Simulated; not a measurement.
**Phonon-limited resistivity of Ag-Au-Ag stack of (111) layers**

Question: is the lattice of Ag-Au-Ag stack of (111) layers stable, and if so, what are its coupling constant and resistivity?

Main program and level: unnamed code; DFT PBE, scalar-relativistic, plane waves, PAW.

### Step 1. Starting point

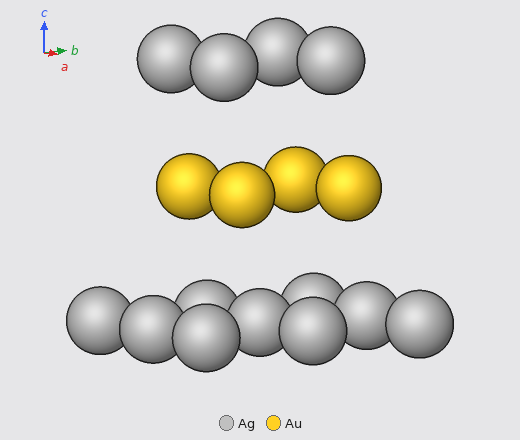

Start, viewed from the side, with the c axis up; silver light grey, gold yellow. 2×2×1 cells are drawn. Some periodic images of atoms are drawn too.

The cell holds 3 atoms: 2 Ag and 1 Au. Its edges and angles: a = 2.885 Å, b = 2.885 Å, c = 15.711 Å, α = 90.0°, β = 90.0°, γ = 120.0°. Vacuum lies along c.

### Step 2. Relaxation

Lattice constant and positions set the bands and the force constants, so the cell is relaxed first.

The input, input.yaml:

```yaml
crystal:
  lattice:
    - [2.885, 0.0, 0.0]
    - [-1.4425, 2.49848, 0.0]
    - [0.0, 0.0, 15.71118]
  atoms:
    - { symbol: Ag, position: [0.0, 0.0, 0.35006923] }
    - { symbol: Au, position: [0.33333333, 0.66666667, 0.5] }
    - { symbol: Ag, position: [0.66666667, 0.33333333, 0.64993077] }
  periodic: [true, true, false]
kpoints:
  mp_grid: { grid: [12, 12, 1] }
hamiltonian:
  xc: pbe
scf:
  occupations: { method: gaussian, width: 0.1 }
output:
  forces: true
  stress: true
  eigenvalues: true
  write_density: true
  write_potential: true
  elf: true
  volumetric_format: npy
relax:
  adjacent_minimum: "off"
  f_tol: 0.005
  max_steps: 80
  cell: { stress_2d_tol: 0.02 }
```

The run is started by

```console
dft run input.yaml --threads 8 --pin off --max-ram 16384MiB --backend cpu --events-out ev --progress --plain --runs-dir out
```

Numbers of over 12 decimals in the logs are rounded to 6 here.

What it wrote:

```text
Warning: crystal.periodic: the lattice vector that does not repeat stood 0.000° off the slab's normal, 15.711 Å along it as the deck builds it. The run solves the slab on a vector along the normal, 33.222 Å long, with every atom where it was (on the deck's vector they left 11.00 Å outside them, and the widest stretch free of ions among them is 2.36 Å). A fractional position that the run reports is one of the run's ce [...]
crystal.periodic: the lattice vector that does not repeat stood 0.000° off the slab's normal, 15.711 Å along it as the deck builds it. The run solves the slab on a vector along the normal, 33.222 Å long, with every atom where it was (on the deck's vector they left 11.00 Å outside them, and the widest stretch free of ions among them is 2.36 Å). A fractional position that the run reports is one of the run's cell, which [...]
Engine: dft, aarch64-unknown-linux-gnu
Pseudopotentials: kind: paw
Pseudopotential: Ag, paw, valence charge 19, recommended cutoff 420 eV (normal), Ag.paw
Pseudopotential: Au, paw, valence charge 19, recommended cutoff 420 eV (normal), Au.paw
Functional definition: PBE
  parameter kappa = 0.804
  parameter beta = 0.066725
  exchange = pbe_x(kappa = kappa, mu = beta*pi^2/3)
  correlation = pbe_c(beta = beta)
Crystal: 3 atoms, lattice volume = 239.471 Å³
Basis set: ecut = 420 eV, 4635 PW (Γ), exchange–correlation on 40×40×450 points (8 copies of the dense FFT grid, shifted against one another)
Bands: 35, of which v1, the nominal top of the filled ones, is band 29 counted from 1 (28 counted from 0)
Symmetry: 12 space group operations
Space group: P-3m1 (ITA 164), of the structure as read, at distance tolerance 6.2e-5 Å
k-points: 19 of 144
Non-local potential: Ag, projectors of the file, l = 0: 3, l = 1: 2, l = 2: 2, l = 3: 1
Non-local potential: Au, projectors of the file, l = 0: 3, l = 1: 2, l = 2: 2, l = 3: 1
PAW form: soft (Blöchl's): semilocal exchange-correlation on the pseudo side does not see the compensation charge
PAW one-centre angular grid: Ag, 590 points (default); XC on 64 Gauss nodes
PAW one-centre angular grid: Au, 590 points (default); XC on 64 Gauss nodes
Initial density: superposition of atomic densities (neutral atoms: chi_scale 0, normalization atom), corrected by the library's trained network
Initial wavefunctions: pseudopotential atomic-orbital guess
Functional: x = pbe(κ = 0.804, μ = 0.219515), c = pbe(β = 0.066725)
SCF iter   1: F=—  HF=-28329.699887 eV  |F-HF|=—  |Δ(HF+E_count)|=         —  Δρ=1.01e-3  dr2=6.38e-3  ethr=1.77e-3  ⟨swp⟩=15.1  Hψ=5036  notcnv=0  defer=3
preconditioner: auto → LDOS  [metal: Δε(μ)=0.069 eV  Ē_g=9.246 eV  σ=0.100 eV  W_gap=0.34  n_scr=22 (ndim 8)  ℏωp=13.8 eV  f_vac=0.743  D(μ)=2.72/eV (n_scr^D=14)  β→1.0]
SCF iter   2: F=—  HF=-28329.705000 eV  |F-HF|=—  |Δ(HF+E_count)|=   5.11e-3  Δρ=7.81e-4  dr2=1.76e-3  ethr=1.12e-5  ⟨swp⟩=3.9  Hψ=2010  notcnv=0  defer=25
SCF iter   3: F=—  HF=-28329.704757 eV  |F-HF|=—  |Δ(HF+E_count)|=   2.43e-4  Δρ=2.53e-4  dr2=9.05e-4  ethr=3.08e-6  ⟨swp⟩=2.9  Hψ=1435  notcnv=0  defer=25
SCF iter   4: F=—  HF=-28329.704679 eV  |F-HF|=—  |Δ(HF+E_count)|=   7.72e-5  Δρ=1.47e-4  dr2=2.19e-4  ethr=1.59e-6  ⟨swp⟩=1.5  Hψ=769  notcnv=0  defer=25
SCF iter   5: F=—  HF=-28329.704689 eV  |F-HF|=—  |Δ(HF+E_count)|=   1.01e-5  Δρ=5.59e-5  dr2=1.89e-5  ethr=3.85e-7  ⟨swp⟩=2.9  Hψ=1194  notcnv=0  defer=25
SCF iter   6: F=—  HF=-28329.704642 eV  |F-HF|=—  |Δ(HF+E_count)|=   4.77e-5  Δρ=3.32e-5  dr2=3.19e-6  ethr=3.32e-8  ⟨swp⟩=3.7  Hψ=1476  notcnv=0  defer=25
SCF iter   7: F=—  HF=-28329.704641 eV  |F-HF|=—  |Δ(HF+E_count)|=   3.37e-7  Δρ=1.16e-5  dr2=4.18e-7  ethr=5.60e-9  ⟨swp⟩=3.0  Hψ=1294  notcnv=0  defer=25
SCF iter   8: F=—  HF=-28329.704641 eV  |F-HF|=—  |Δ(HF+E_count)|=   7.04e-8  Δρ=4.93e-6  dr2=1.24e-7  ethr=1.75e-10  ⟨swp⟩=27.6  Hψ=7888  notcnv=0
SCF iter   9: F=-28329.704642 eV  HF=-28329.704641 eV  |F-HF|=8.05e-9  |Δ(HF+E_count)|=   1.41e-8  Δρ=7.99e-7  dr2=2.91e-9  ethr=1.75e-10  ⟨swp⟩=15.5  Hψ=5781  notcnv=0
SCF 1 converged in 9 iterations: F = -28329.704642 eV  dr2 = 2.91e-9
  greatest PAW one-centre occupation: 1.000 electrons in one spin orbital (limit 2), on the Ag atom at site 2 (counted from 0), in its partial waves of l = 0
relax step   1: F+E_penalty+E_count = -28329.70464151 eV  Δ(F+E_penalty+E_count) = +0.000e0 eV  max|allowed force component| = 3.393e-1 eV/Å  Δτ_max = 0.0000 Å  P = +1.348 N/m  Ω = 239.471 Å³  fix = [c, alpha, beta]  reactions: c +0.000 N/m  (9 SCF iters, dr2 threshold 1.00e-7 eV, accepted)
Crystal: 3 atoms, lattice volume = 241.409 Å³
Basis set: ecut = 420 eV, 4707 PW (Γ), exchange–correlation on 40×40×450 points (8 copies of the dense FFT grid, shifted against one another)
Initial density: handed on by an earlier stage of this run
Initial wavefunctions: those handed on with the density
iter 1 solved again at ethr=6.50e-5 eV; its pass at ethr=3.10e-3 eV (dr2=3.70e-2 eV) is discarded
SCF iter   1: F=—  HF=-28329.740167 eV  |F-HF|=—  |Δ(HF+E_count)|=         —  Δρ=4.05e-3  dr2=3.71e-2  ethr=6.50e-5  ⟨swp⟩=2.7  Hψ=5019  notcnv=0
preconditioner: auto → LDOS  [insulator: Δε(μ)=0.187 eV  Ē_g=8.961 eV  σ=0.100 eV  W_gap=0.76  n_scr=22 (ndim 8)  ℏωp=13.7 eV  f_vac=0.733  D(μ)=1.11/eV (n_scr^D=8)  ε∞_Penn≈3.3  β→1.0]
SCF iter   2: F=—  HF=-28329.742090 eV  |F-HF|=—  |Δ(HF+E_count)|=   1.92e-3  Δρ=3.16e-3  dr2=5.60e-2  ethr=6.50e-5  ⟨swp⟩=2.6  Hψ=1341  notcnv=0
SCF iter   3: F=—  HF=-28329.731936 eV  |F-HF|=—  |Δ(HF+E_count)|=   1.02e-2  Δρ=9.22e-4  dr2=3.95e-3  ethr=6.50e-5  ⟨swp⟩=2.9  Hψ=1458  notcnv=0
SCF iter   4: F=—  HF=-28329.731348 eV  |F-HF|=—  |Δ(HF+E_count)|=   5.87e-4  Δρ=2.26e-4  dr2=2.06e-4  ethr=6.93e-6  ⟨swp⟩=3.2  Hψ=1373  notcnv=0
SCF iter   5: F=—  HF=-28329.731292 eV  |F-HF|=—  |Δ(HF+E_count)|=   5.60e-5  Δρ=9.38e-5  dr2=3.28e-5  ethr=3.61e-7  ⟨swp⟩=3.2  Hψ=1388  notcnv=0
SCF iter   6: F=—  HF=-28329.731291 eV  |F-HF|=—  |Δ(HF+E_count)|=   1.55e-6  Δρ=3.82e-5  dr2=3.48e-6  ethr=5.75e-8  ⟨swp⟩=3.5  Hψ=1465  notcnv=0
iter 7 did not close the SCF: its close was put off until two iterations running show no level that it waits for move by more than its bar (scf_convergence_deferred on its scf_iter line)
SCF iter   7: F=-28329.731291 eV  HF=-28329.731291 eV  |F-HF|=1.82e-7  |Δ(HF+E_count)|=   3.88e-7  Δρ=6.61e-6  dr2=1.42e-7  ethr=5.26e-10  ⟨swp⟩=20.7  Hψ=8432  notcnv=0
iter 8 did not close the SCF: its close was put off until two iterations running show no level that it waits for move by more than its bar (scf_convergence_deferred on its scf_iter line)
[...]
SCF iter   5: F=—  HF=-28329.750542 eV  |F-HF|=—  |Δ(HF+E_count)|=   6.04e-5  Δρ=5.72e-5  dr2=7.43e-6  ethr=1.11e-7  ⟨swp⟩=3.6  Hψ=1452  notcnv=0
SCF iter   6: F=—  HF=-28329.750543 eV  |F-HF|=—  |Δ(HF+E_count)|=   8.38e-7  Δρ=2.75e-5  dr2=1.87e-6  ethr=1.30e-8  ⟨swp⟩=3.2  Hψ=1437  notcnv=0
iter 7 did not close the SCF: its close was put off until two iterations running show no level that it waits for move by more than its bar (scf_convergence_deferred on its scf_iter line)
SCF iter   7: F=-28329.750542 eV  HF=-28329.750542 eV  |F-HF|=2.11e-7  |Δ(HF+E_count)|=   1.83e-7  Δρ=1.56e-5  dr2=2.61e-7  ethr=5.26e-10  ⟨swp⟩=19.1  Hψ=8379  notcnv=0
iter 8 did not close the SCF: its close was put off until two iterations running show no level that it waits for move by more than its bar (scf_convergence_deferred on its scf_iter line)
SCF iter   8: F=-28329.750542 eV  HF=-28329.750542 eV  |F-HF|=3.81e-9  |Δ(HF+E_count)|=   9.17e-8  Δρ=4.58e-6  dr2=1.93e-8  ethr=4.58e-10  ⟨swp⟩=12.4  Hψ=6600  notcnv=0
SCF iter   9: F=-28329.750542 eV  HF=-28329.750542 eV  |F-HF|=3.06e-10  |Δ(HF+E_count)|=   1.22e-8  Δρ=5.31e-7  dr2=3.91e-10  ethr=3.39e-11  ⟨swp⟩=11.9  Hψ=5756  notcnv=0
SCF 3 converged in 9 iterations: F = -28329.750542 eV  dr2 = 3.91e-10
relax step   3: F+E_penalty+E_count = -28329.75054241 eV  Δ(F+E_penalty+E_count) = -1.925e-2 eV  max|allowed force component| = 1.393e-2 eV/Å  Δτ_max = 0.0184 Å  P = -1.441 N/m  Ω = 237.545 Å³  energy of the carried Pulay correction = +1.753e-4 eV  fix = [c, alpha, beta]  reactions: c -0.000 N/m  (9 SCF iters, dr2 threshold 3.00e-7 eV, accepted)
[...]
relax step   4: F+E_penalty+E_count = -28329.75609834 eV  Δ(F+E_penalty+E_count) = -5.556e-3 eV  max|allowed force component| = 6.854e-3 eV/Å  Δτ_max = 0.0155 Å  P = +0.205 N/m  Ω = 233.296 Å³  energy of the carried Pulay correction = +5.674e-4 eV  fix = [c, alpha, beta]  reactions: c +0.000 N/m  (9 SCF iters, dr2 threshold 3.00e-7 eV, accepted)
[...]
relax step   5: F+E_penalty+E_count = -28329.75614107 eV  Δ(F+E_penalty+E_count) = -4.273e-5 eV  max|allowed force component| = 6.519e-4 eV/Å  Δτ_max = 0.0003 Å  P = -0.011 N/m  Ω = 233.747 Å³  energy of the carried Pulay correction = +5.255e-4 eV  fix = [c, alpha, beta]  reactions: c -0.000 N/m  (5 SCF iters, dr2 threshold 4.86e-8 eV, accepted)
Initial wavefunctions: pseudopotential atomic-orbital guess (no wavefunctions were taken with the density)
iter 1 solved again at ethr=1.08e-6 eV; its pass at ethr=3.10e-3 eV (dr2=6.15e-4 eV) is discarded
SCF iter   1: F=—  HF=-28329.755616 eV  |F-HF|=—  |Δ(HF+E_count)|=         —  Δρ=3.56e-5  dr2=5.41e-7  ethr=1.08e-6  ⟨swp⟩=5.4  Hψ=7534  notcnv=0
eigensolver tolerance schedule: the retry pair's looser diagonalisation over-reported the residual by 1136.19 of it (diagonalisation noise at 0.65 of the residual, at the tolerance the schedule requests for it); recorded, not acted on — ethr = c·dr2/N_el stays at c = 1.0e-1
preconditioner: auto → LDOS  [insulator: Δε(μ)=0.281 eV  Ē_g=9.185 eV  σ=0.100 eV  W_gap=0.86  n_scr=22 (ndim 8)  ℏωp=14.0 eV  f_vac=0.733  D(μ)=1.04/eV (n_scr^D=8)  ε∞_Penn≈3.3  β→1.0]
SCF iter   2: F=—  HF=-28329.755581 eV  |F-HF|=—  |Δ(HF+E_count)|=   3.47e-5  Δρ=1.78e-5  dr2=5.61e-7  ethr=9.48e-10  ⟨swp⟩=4.6  Hψ=2109  notcnv=0
SCF iter   3: F=—  HF=-28329.755581 eV  |F-HF|=—  |Δ(HF+E_count)|=   1.44e-7  Δρ=7.67e-6  dr2=1.46e-7  ethr=9.48e-10  ⟨swp⟩=3.0  Hψ=1430  notcnv=0
SCF iter   4: F=—  HF=-28329.755581 eV  |F-HF|=—  |Δ(HF+E_count)|=   2.55e-8  Δρ=2.33e-6  dr2=1.04e-8  ethr=2.57e-10  ⟨swp⟩=2.8  Hψ=1182  notcnv=0
SCF iter   5: F=—  HF=-28329.755581 eV  |F-HF|=—  |Δ(HF+E_count)|=  7.02e-10  Δρ=4.82e-7  dr2=1.02e-9  ethr=1.83e-11  ⟨swp⟩=3.2  Hψ=1508  notcnv=0
SCF iter   6: F=—  HF=-28329.755581 eV  |F-HF|=—  |Δ(HF+E_count)|=   1.00e-9  Δρ=1.95e-7  dr2=9.97e-11  ethr=1.79e-12  ⟨swp⟩=3.3  Hψ=1320  notcnv=0
SCF iter   7: F=—  HF=-28329.755581 eV  |F-HF|=—  |Δ(HF+E_count)|=   1.25e-9  Δρ=7.74e-8  dr2=1.45e-11  ethr=1.00e-12  ⟨swp⟩=1.8  Hψ=828  notcnv=0
SCF iter   8: F=—  HF=-28329.755581 eV  |F-HF|=—  |Δ(HF+E_count)|=  7.28e-11  Δρ=6.47e-8  dr2=7.35e-12  ethr=1.00e-12  ⟨swp⟩=13.8  Hψ=5384  notcnv=0
SCF iter   9: F=-28329.755581 eV  HF=-28329.755581 eV  |F-HF|=1.86e-10  |Δ(HF+E_count)|=  1.35e-10  Δρ=1.95e-8  dr2=5.84e-13  ethr=1.00e-12  ⟨swp⟩=6.7  Hψ=3504  notcnv=0
SCF 6 converged in 9 iterations: F = -28329.755581 eV  dr2 = 5.84e-13
relax step   6: F+E_penalty+E_count = -28329.75558103 eV  Δ(F+E_penalty+E_count) = +5.600e-4 eV  max|allowed force component| = 6.512e-4 eV/Å  Δτ_max = 0.0000 Å  P = -0.006 N/m  Ω = 233.747 Å³  fix = [c, alpha, beta]  reactions: c -0.000 N/m  stress off target by 5.81e-3 N/m on what of the cell is left free  SCF on the basis re-selected at this cell (its energy is not comparable with the rows above)  (9 SCF iters)
basis re-selected at this cell: Δ(F+E_penalty+E_count) = +5.600e-4 eV, ΔP = +0.005 N/m vs the last step (what re-selecting the basis moved, of the pressure what is left beyond the Pulay correction that the steps carried, after the strain that the cell walked since its last selection, with what the two solves' SCF thresholds leave and, on support functions, any second-order correction that the steps lacked; it is no m [...]
SCF converged after 9 iterations
Free energy (F): -28329.755581 eV
Harris-Foulkes:  -28329.755581 eV  (|F-HF|=1.86e-10)
Internal energy: -28329.750386 eV  (E = F + TS)
E sigma→0 (E₀):  -28329.752984 eV
Entropy (-TS):   -0.005195 eV (-1.732 meV/atom)
Fermi energy:    -4.745530 eV
--- Per-component energies (eV) ---
  E_band       = -1984.491001
  E_kinetic    = 1658.755501
  E_local      = -252076.884899  (includes V_loc(G=0)·N_el)
  E_nonlocal   = 234.939263
  E_hartree    = 125064.063793
  E_xc         = -596.220479
  E_vxc        = -742.820888  (∫ρ·V_xc dr)
  E_paw        = -17511.792147  (= ΣΔE_a)
  E_vpaw       = -1186.609658  (= ΣTr[D̂ρ^β])
  E_aug_tail   = 0.002076  (compensation charges beyond the density's cutoff)
  E_ewald      = 114897.386505
  E_smearing   = -0.005195  (= −TS)
  E_closure    = -0.000000  (closes the sum)
  Σ components = -28329.755581   (vs F -28329.755581, Δ=0.00e0)
--- Forces (eV/Å), atoms counted from 1 ---
  atom   1  Ag    -0.00000000     0.00000000    -0.00065123
  atom   2  Au     0.00000000     0.00000000     0.00000000
  atom   3  Ag    -0.00000000    -0.00000000     0.00065123
  max |Σ_I F_I| component: 1.16e-17 eV/Å
--- 2D stress c σ (N/m, compression-positive) ---
       -0.005812       0.000000      -0.000000
        0.000000      -0.005812       0.000000
       -0.000000       0.000000      -0.000000
  P = ½ c Tr σ = -0.0058 N/m
--- Band table (eV; the first three rows and the last of 19) ---
  k-point 0: bands = [... 25 lower, -7.9110, -7.9110, -7.4050, -7.4050, -6.3768, -4.6356, -0.6890 (-0.6913°), -0.1593 (-0.1913°), ... 2 higher]
  k-point 1: bands = [... 25 lower, -8.0492, -7.9176, -7.4407, -7.4080, -6.1572, -4.2060, -0.5494 (-0.5515°), 0.0170 (-0.0156°), ... 2 higher]
  k-point 2: bands = [... 25 lower, -8.1855, -7.9448, -7.4213, -7.3115, -5.6487, -3.1901, -0.1258 (-0.1272°), 0.5451 (0.5104°), ... 2 higher]
  k-point 18: bands = [... 25 lower, -7.7823, -7.4258, -1.9004, -0.4527, -0.4527, 0.1545, 1.2025, 1.2025, ... 2 higher]
  ° read free of the cell's end (the report's vacuum.weakly_bound_levels)
--- Relaxed structure (5 steps of the walk, 5 accepted, 1 SCFs on fresh bases) ---
  F+E_penalty+E_count = -28329.75558103 eV   max|allowed force component| = 6.512e-4 eV/Å   (the final SCF, on the basis selected at the relaxed cell)
  cell:  # Å, volume = 233.7466 Å³
    - [2.850310, 0.0, 0]
    - [-1.425155, 2.468441, 0]
    - [0, 0, 33.222357]
  atoms:
    - { symbol: Ag, position: [-7.948720670834453e-18, 0, 0.160167] }
    - { symbol: Au, position: [0.333333, 0.666667, 0.236455] }
    - { symbol: Ag, position: [0.666667, 0.333333, 0.312743] }
```

Elapsed: 15 s, on 8 threads of Arm Neoverse V1, shared host; peak memory 0.81 GiB; 1.8 min of CPU time.

Relaxation path:

```csv
step,energy less that of the first step (eV),largest force component (eV/Å),volume (Å³)
1,0.0000,0.3393,239.47
2,-0.0266,0.1031,241.41
3,-0.0459,0.0139,237.55
4,-0.0515,0.0069,233.30
5,-0.0515,0.0007,233.75
6*,-0.0509,0.0007,233.75
```

Relaxation steps marked * repeat the geometry before them on a plane-wave basis chosen anew for their cell, so energy and pressure can jump there.

Forces are held to the 12 operations that the run works with; a distortion that breaks them can't arise in this run.

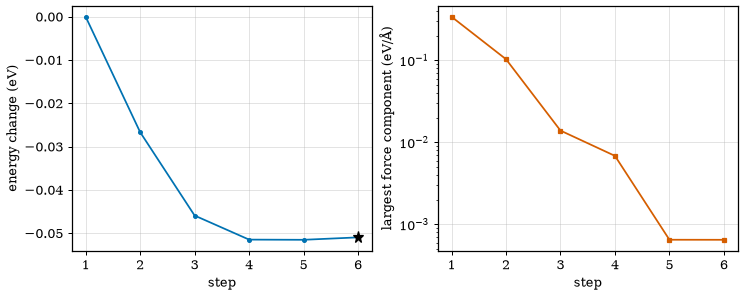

Energy and largest force along the relaxation. Stars mark steps on a basis chosen anew.

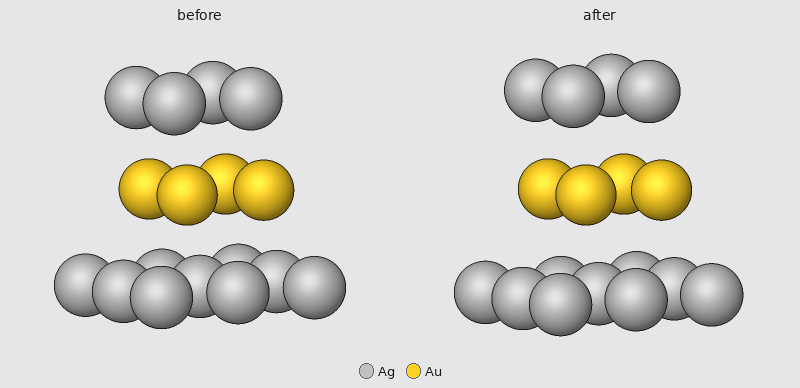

Before and after, at one scale.

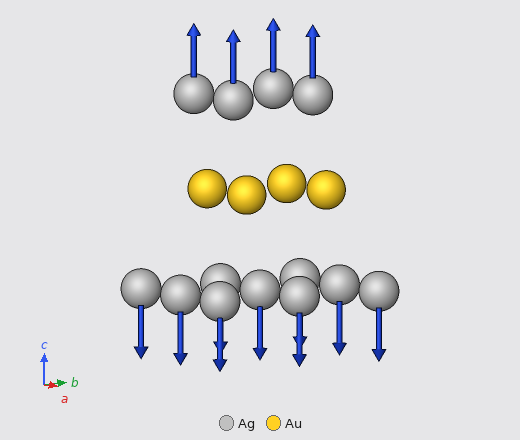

Displacements in the relaxation, exaggerated, measured against the changing cell; the longest in the cell stands for 0.18 Å. 2×2×1 cells are drawn. Some periodic images of atoms are drawn too.

```csv
cell as run,before,after,change
a (Å),2.885,2.850,-1.2 %
b (Å),2.885,2.850,-1.2 %
```

The atoms that moved most (Å, along periodic axes as changes of fractional coordinates times the final cell, across vacuum about the mean position):

```
atom     dx     dy      dz  length
 Ag3  0.000  0.000   0.179   0.179
 Ag1  0.000  0.000  -0.179   0.179
```

Final coordinates:

```xyz
3
Lattice="2.8503 0.0000 0.0000 -1.4252 2.4684 0.0000 0.0000 0.0000 33.2224" Properties=species:S:1:pos:R:3
Ag    0.0000    0.0000    5.3211
Au    0.0000    1.6456    7.8556
Ag    1.4252    0.8228   10.3901
```

This step gave:

- metallic on mesh: yes
- gap on the k-mesh: 0 eV

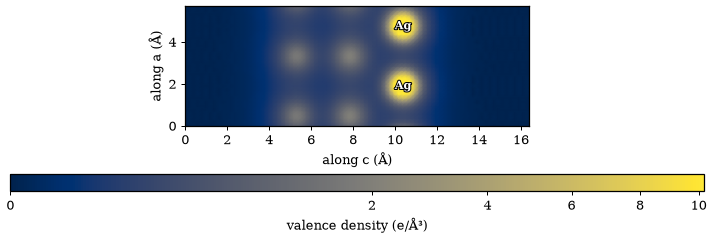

Valence density in the ca plane at fractional y = 0.333, with atoms of Ag within 0.2 Å of it. It is the smooth field of the valence electrons, not physical close to the nuclei. The colour scale is stretched toward low values. The far vacuum is left out of the map.

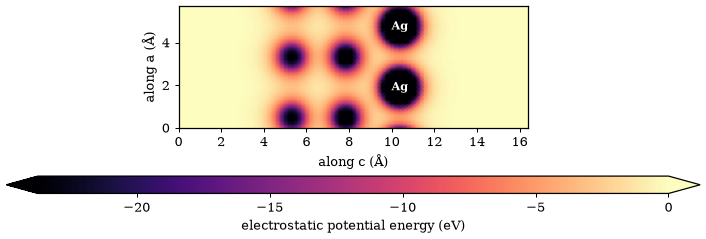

Electrostatic potential energy in the ca plane at fractional y = 0.333, with atoms of Ag within 0.2 Å of it. With pseudopotentials it is smooth inside the atoms' cores, unlike the true potential. The far vacuum is left out of the map.

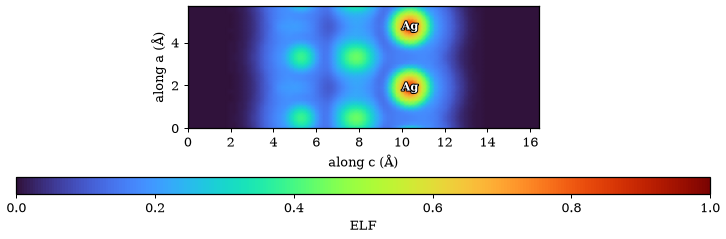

ELF in the ca plane at fractional y = 0.333, with atoms of Ag within 0.2 Å of it. It is the smooth field of the valence electrons, not physical close to the nuclei. The far vacuum is left out of the map.

The relaxation ends with a largest force component of 6.5e-4 eV/Å.

[end of part 1 of 3]

[Logs are printed without paths, hosts, clocks, repeated set-up lines and the standing remarks that a program may print on its own settings, such as how far it seeks lower states.]

[Hosts, paths, dates, database ids (printed as entryN), source tags and the programs' standing remarks are cut or masked in the printed files.]
